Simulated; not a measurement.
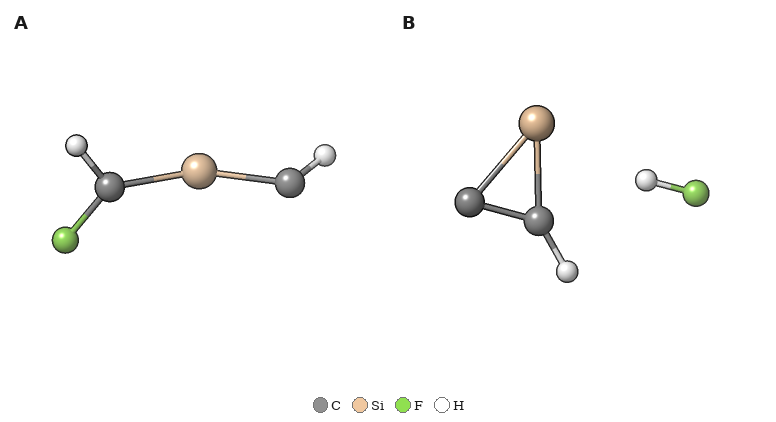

2 stationary structures of one formula. Charge −1, singlet. Geometries: PBE0-D4/def2-TZVPD. Electronic energies: r2SCAN-D4/def2-TZVPPD, without zero-point energy. No frequency run is at hand to confirm each as a minimum.

Rank them by energy, lowest first.

B is lowest (Cs); A lies 35.3 kcal/mol above it (C1).

Give E(B) − E(A) in kcal/mol at these levels too: PBE0-D4/def2-TZVPD; PBE0-D4/def2-TZVPPD; ωB97M-V/def2-TZVPPD; r2SCAN-D4/def2-TZVPPD; B3LYP-D4/def2-TZVPPD; RHF-CCSD(T) (frozen core)/def2-TZVPPD; PBE-D4/def2-TZVPPD.

```tsv
level	E(B) − E(A) (kcal/mol)
PBE0-D4/def2-TZVPD	−39.1
PBE0-D4/def2-TZVPPD	−39.6
ωB97M-V/def2-TZVPPD	−43.5
r2SCAN-D4/def2-TZVPPD	−35.3
B3LYP-D4/def2-TZVPPD	−37.2
RHF-CCSD(T) (frozen core)/def2-TZVPPD	−38.3
PBE-D4/def2-TZVPPD	−34.9
```

Cost: 14 timed runs behind this (inputs of 6 atoms) took 2.1 to 60 s of wall time each (median 3.6 s), on 2 threads of Intel Xeon Platinum 8259CL. The hosts were shared, so the times are rough. The program was a development build.
